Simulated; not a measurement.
**Single-point calculation of GaHO$_{2}$**

System: GaHO$_{2}$.
Method: MP2/def2-TZVPP, RHF.

The geometry was optimised with PBE0/def2-SVP.

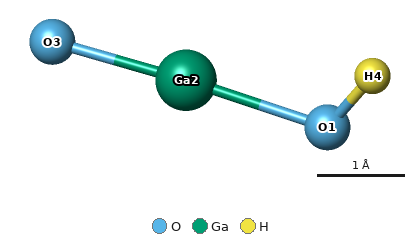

Figure 1. The structure (ball-and-stick view, seen at a tilt; atoms are numbered from 1 in the order of the input). Sticks mark near contacts. Bond lengths as drawn: Ga–O 1.64 to 1.75 Å and H–O 0.96 Å.

**Summary**

| quantity | value |
| --- | --- |
| outcome | converged |
| total energy | −2074.318022 hartree |
| SCF energy | −2073.598197 hartree |
| MP2 energy | −2074.318022 hartree |
| correlation energy | −0.719824 hartree |
| basis functions | 124 |
| SCF solution under orbital rotations | stable |
| hardware | 1 thread of Arm Neoverse N1, 24 GiB of memory available, shared host |
| wall time | 3.6 s |
| peak memory | 0.18 GiB |

**Input file**
```yaml
crystal:
  periodic: [false, false, false]
  atoms:
    - {symbol: O, position_ang: [-0.433017, 0.020530, -1.468414]}
    - {symbol: Ga, position_ang: [0.008384, -0.139461, 0.218578]}
    - {symbol: O, position_ang: [0.462357, -0.219555, 1.796857]}
    - {symbol: H, position_ang: [-0.969223, -0.703414, -1.813221]}
basis:
  gaussian:
    orbitals: def2-TZVPP
correlation:
  method: mp2
  frozen_orbitals: {Ga: 9, H: 0, O: 1}
```

Run as:
```bash
dft run molecule.yaml --threads 1 --pin off --max-ram 3480MiB --events-out events.jsonl --progress --plain --runs-dir runs
```

**What the program printed**
```
Functional definition: HF
  name "HF"
  exchange = exact_x
  correlation = 0
806 factors; integrals over basis functions are off by at most 1.4e-3 eV
mean field evaluation 1: about -56419.0317 eV, gradient 5.8e1 eV
mean field evaluation 2: about -56419.1233 eV, gradient 5.9e1 eV
mean field evaluation 4: about -56425.3293 eV, gradient 8.5e0 eV
mean field evaluation 8: about -56425.4802 eV, gradient 5.7e-1 eV
mean field evaluation 16: about -56425.4815 eV, gradient 3.0e-6 eV
mean field -56425.48146709 eV, -2073.5981973506 hartree, gradient 3.0e-6 eV, S^2 0.000000; 0 other end points of the search recorded, 0 dependent functions left out
11 core orbitals not correlated: weight in the atoms' cores, before any rotation towards them, 1.000 or more for the frozen orbitals, at most 0.000 for the correlated occupied ones
reference -56425.48146709 eV, -2073.5981973506 hartree; 13, 13 occupied and 100, 100 virtual orbitals, 806 factors
second order -19.58742030 eV of doubles, -0.00000000 eV of singles
Total energy: -56445.06888739 eV, -2074.3180217699 hartree
```
